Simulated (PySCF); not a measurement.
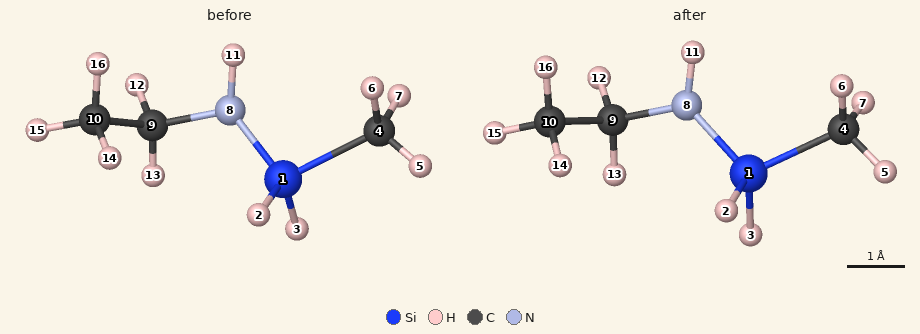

The structure of C₃H₁₁NSi before (left) and after (right) a relaxation, at one scale.

Style: ball-and-stick. Shown at a tilt.

The start comes from GFN2-xTB. Its atoms were then displaced at random by about 0.03 Å.

Theory: PBE0-D3(BJ)/def2-SVP geometry optimisation, gas phase in PySCF 2.14.0, density-fitted response routines. 

> Describe what moved and what it gained.

The energy falls by 1.178 eV in 9 geometry steps. The largest move after the best rigid fit is that of H14, 0.25 Å. Largest moves by element: H 0.25 Å, N 0.23 Å, Si 0.20 Å, C 0.12 Å. Among the contacts that change: Si1–H3 1.354 → 1.498 Å, C9–H13 0.992 → 1.104 Å, C4–H6 1.196 → 1.102 Å, C4–H5 1.010 → 1.101 Å. Bond angles that change, for instance: H2–Si1–H3 113.7° → 106.2°, Si1–N8–C9 119.3° → 125.0°, C9–N8–H11 108.2° → 113.5°. The run took 59 s on 1 thread of Arm Neoverse V1 (shared host).
